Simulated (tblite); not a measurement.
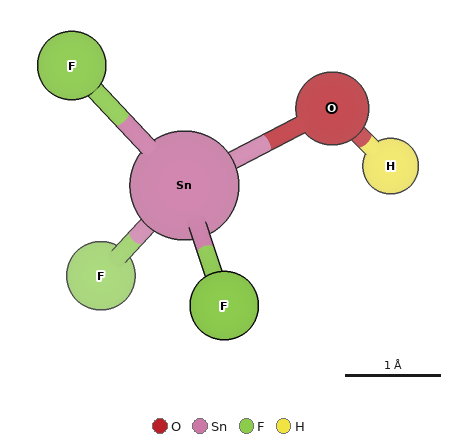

Figure 1. The structure as given in the input (ball-and-stick view, seen at a tilt). Sticks mark near contacts. Bond lengths as drawn: F–Sn 1.88 to 1.89 Å, H–O 0.96 Å and O–Sn 1.87 Å.

Energy and gradient calculation, with input and output: SnHOF3

System: SnHOF3, SMILES [OH][Sn]([F])([F])[F].
Method: GFN1-xTB, R-SCC (tblite 0.8.0).

The geometry comes from this level: GFN2-xTB.

**Input (script.py)**
```python
"""GFN1-xTB energy and gradient"""
import json
import numpy as np
from tblite.interface import Calculator

symbols = ["O", "Sn", "F", "F", "F", "H"]
numbers = np.array([8, 50, 9, 9, 9, 1])
positions = np.array([  # bohr
    [-1.571893, 0.921827, 2.238929],
    [0.358821, -0.544336, -0.342494],
    [-1.237865, -0.069825, -3.509354],
    [0.842119, -4.015309, 0.197136],
    [3.564496, 1.022285, -0.568241],
    [-1.955678, 2.685358, 1.984023],
])

calc = Calculator("GFN1-xTB", numbers, positions, charge=0, uhf=0)
calc.set("accuracy", 0.1)
result = calc.singlepoint()

print(f"Energy: {result.get('energy'):.8f} Eh")
eps = np.atleast_2d(result.get("orbital-energies")) * 27.211386
occ = np.atleast_2d(result.get("orbital-occupations"))
filled = occ.sum(axis=0) if eps.shape[0] == 1 else occ[0]
homo = np.nonzero(filled > 0.5)[0].max()
print("  MO   occupation   energy/eV")
for i in range(max(0, homo - 4), min(eps.shape[1], homo + 5)):
    print(f"{i + 1:4d} {filled[i]:10.4f} {eps[0, i]:12.4f}")
mu = result.get("dipole") * 2.541746
print(f"|mu|: {np.linalg.norm(mu):.4f} D, components " + " ".join(f"{c:.4f}" for c in mu))
q = result.get("charges")
g = result.get("gradient")
print("atom     charge      dE/dx        dE/dy        dE/dz   (Eh/bohr)")
for i, s in enumerate(symbols):
    print(f"{s:<2}{i + 1:<3} {q[i]:9.4f} {g[i, 0]:12.7f} {g[i, 1]:12.7f} {g[i, 2]:12.7f}")
print(f"gradient norm {np.linalg.norm(g):.6f} Eh/bohr")
out = {k: np.asarray(result.get(k)).tolist() for k in ("energy", "gradient", "charges", "dipole", "orbital-energies", "orbital-occupations")}
out.update(symbols=symbols, positions=(positions * 0.529177210903).tolist())
json.dump(out, open("results.json", "w"))
```

Hardware: 1 thread of Intel Xeon @ 2.70GHz, 189 GiB of memory available, shared host.

Command:
```bash
python script.py
```

**Output**
```
------------------------------------------------------------
  cycle        total energy    energy error   density error
------------------------------------------------------------
      1     -23.04908836295  -2.3078926E+01   5.9101381E-01
      2     -23.14188692323  -9.2798560E-02   2.6162485E-01
      3     -23.14467232703  -2.7854038E-03   8.9265101E-02
      4     -23.14456314604   1.0918099E-04   1.7339285E-02
      5     -23.14490234826  -3.3920222E-04   5.8167094E-03
      6     -23.14492505446  -2.2706202E-05   9.6885904E-04
      7     -23.14492608723  -1.0327640E-06   2.1837847E-04
      8     -23.14492617679  -8.9562828E-08   3.3347238E-05
      9     -23.14492617759  -7.9941742E-10   1.0213664E-05
     10     -23.14492617767  -8.0390805E-11   6.3260489E-07
------------------------------------------------------------

 total:                                   0.003 sec
Energy: -23.14492618 Eh
  MO   occupation   energy/eV
  12     2.0000     -15.3125
  13     2.0000     -15.3091
  14     2.0000     -15.2741
  15     2.0000     -15.2531
  16     2.0000     -15.2219
  17     0.0000     -11.2409
  18     0.0000      -4.6708
  19     0.0000      -3.3997
  20     0.0000      -3.3646
|mu|: 3.0539 D, components -1.2783 2.6520 0.8119
atom     charge      dE/dx        dE/dy        dE/dz   (Eh/bohr)
O 1     -0.4948    0.0091672   -0.0128014   -0.0091327
Sn2      0.8445   -0.0091496    0.0032666    0.0140564
F 3     -0.2500   -0.0024753    0.0011103   -0.0039929
F 4     -0.2264    0.0010355   -0.0037264   -0.0002391
F 5     -0.2480    0.0038911    0.0024954   -0.0000098
H 6      0.3747   -0.0024689    0.0096555   -0.0006820
gradient norm 0.027978 Eh/bohr
```

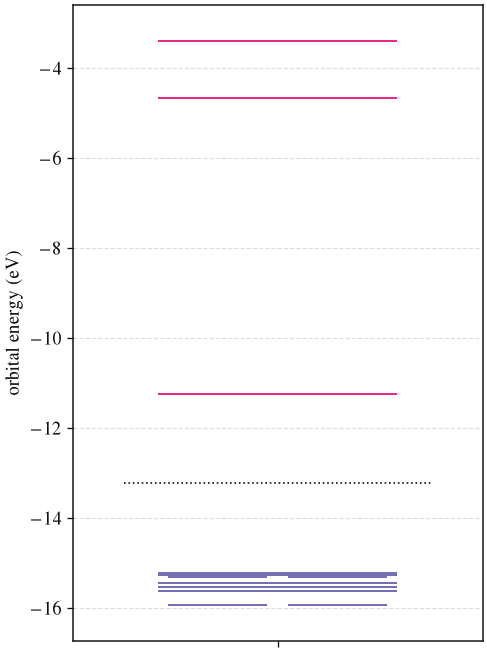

Figure 2. Orbital energies near the frontier; the dotted line parts filled from empty levels, and levels within 0.02 eV of each other stand side by side. Highest filled −15.22 eV, lowest empty −11.24 eV, 3.98 eV apart.

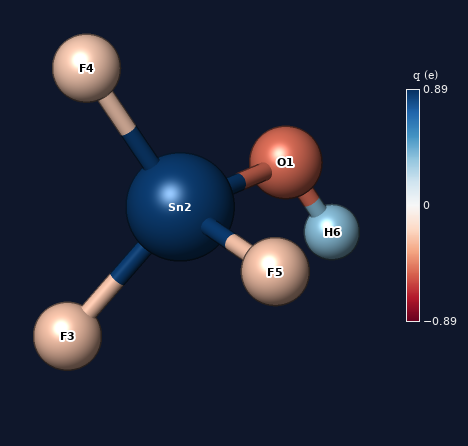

Figure 3. Mulliken charges, as the colour of each atom (ball-and-stick view, seen at a tilt; atoms are numbered from 1 in the order of the input). By element: O −0.49, Sn +0.84, F −0.25 to −0.23 and H +0.37 e.

**Key numbers**

| quantity | value |
| --- | --- |
| outcome | converged |
| total energy | −23.144926 hartree |
| basis functions | 27 |
| largest force | 0.936 eV/Å |
| HOMO | −15.22 eV |
| LUMO | −11.24 eV |
| dipole moment | 3.05 D |
| peak memory | 0.067 GiB |

Time and hardware: the tblite run behind this (6 atoms in its input) needed 0.16 s of wall time on one thread of Intel Xeon at 2.7 GHz. The machine was shared with other jobs.
